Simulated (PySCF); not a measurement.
C6H9ClO2Si

Input file:

```
{"job": {"kind": "nmr", "xc": "PBE0", "basis": "pcSseg-1"}, "charge": 0, "multiplicity": 1}
C     -1.861295    -1.172700    -0.567571
C     -1.326043     0.149346    -0.117313
C     -2.240410     1.285087    -0.295399
O     -3.368515     1.187033    -0.711596
C     -0.071638     0.288327     0.392292
C      0.493704     1.551874     0.848829
O      1.691403     1.737707     0.882936
C      0.912781    -0.814911     0.476294
Si     2.649148    -0.246593    -0.150815
Cl     3.351878    -1.981003    -0.986601
H     -1.799409    -1.912748     0.228306
H     -2.900083    -1.051644    -0.866000
H     -1.297914    -1.546206    -1.422621
H     -1.832415     2.273598    -0.022736
H     -0.189190     2.338782     1.196582
H      1.045474    -1.089478     1.525071
H      0.570860    -1.700392    -0.051293
H      2.564559     0.672639    -1.277538
H      3.597301     0.040535     0.911710
```

Command:

```sh
OMP_NUM_THREADS=1 python probes_run.py task.json out
```

Geometry: GFN2-xTB.

The calculation used PBE0/pcSseg-1, SCF density, gas phase, non-relativistic (PySCF).

Q: Predict the electron density and electron localisation function between the atoms.

A: C–O (1.21 Å): the density is about 3.3 e/Å³ at the midpoint; the ELF peaks at about 0.85 between the atoms (a short, multiple covalent bond).
C–C (1.36 Å): the density is about 2.2 e/Å³ at the midpoint; the ELF peaks at about 0.95 between the atoms: localised, covalent bonding.
C–H (1.09 Å): ρ at the midpoint is about 2 e/Å³; the ELF climbs to about 1 towards the hydrogen, as it does in any bond to H (a covalent bond by its length).
C–C (1.46 Å): ρ at the midpoint is about 1.9 e/Å³; the ELF peaks at about 0.95 between the atoms: a covalent bond.

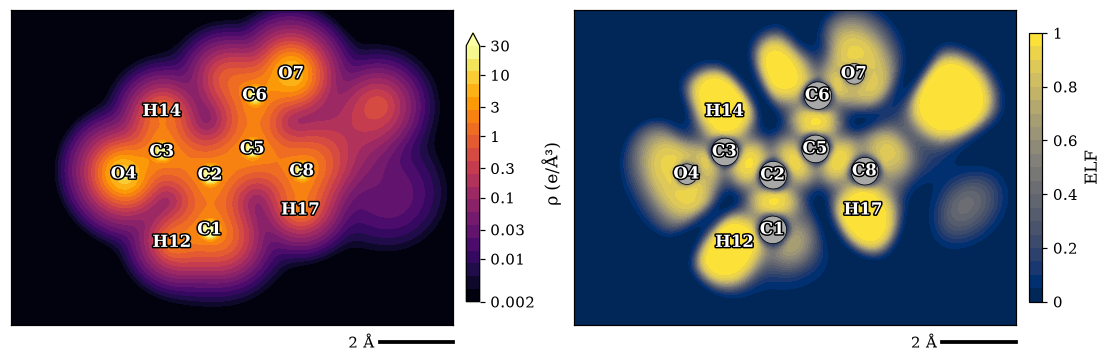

Computed electron density and electron localisation function on the plane of atoms C2, C1 and H12, in this order. Grey discs cover the atomic cores in the ELF map. 

Cost: the PBE0/pcSseg-1 NMR shielding run behind this (19 atoms in its input) took 3.2 min of wall time on one thread of Intel Xeon at 2.5 GHz, with a peak memory of 1.1 GiB. The host was shared with other jobs.
